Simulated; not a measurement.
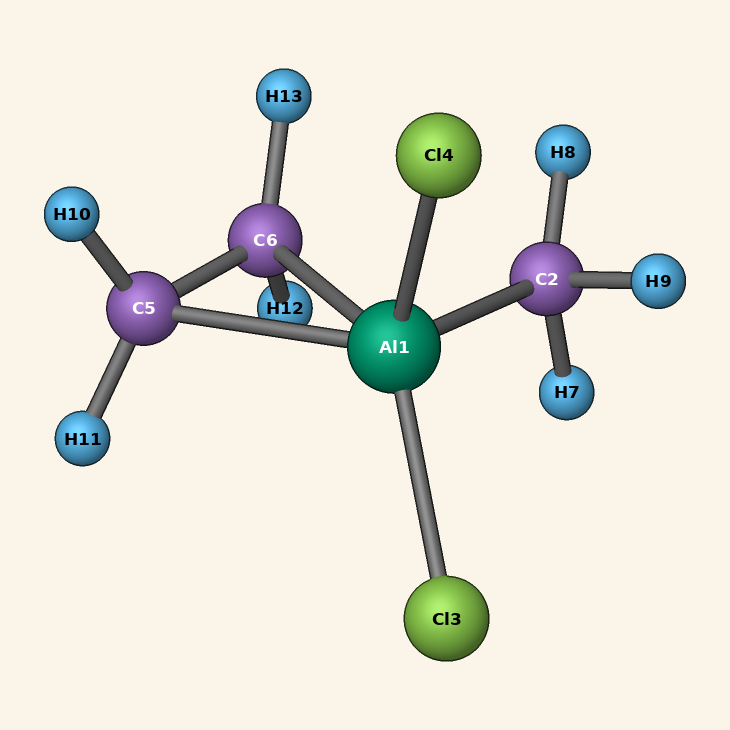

The questions are on Mulliken charges. Geometry: start. Properties computed with RKS PBE0-D4/def2-SVP.

### Which atom carries the highest charge (most positive or least negative)?

Al1 (0.69 e).

### And the lowest?

C2 (−0.42 e).

Give the Mulliken charges atom by atom.

```tsv
atom	value (e)
Al1	0.69
C2	−0.42
Cl3	−0.30
Cl4	−0.30
C5	−0.30
C6	−0.09
H7	0.10
H8	0.08
H9	0.10
H10	0.11
H11	0.11
H12	0.11
H13	0.12
```

Mulliken values depend strongly on the basis set and can even reverse the polarity of a bond.

Timing: the PBE0-D4/def2-SVP run behind this (13 atoms in its input) took 9.5 min of wall time on 8 threads of Intel Xeon at 2.5 GHz. The host was shared, so the time is rough. The program was a development build.
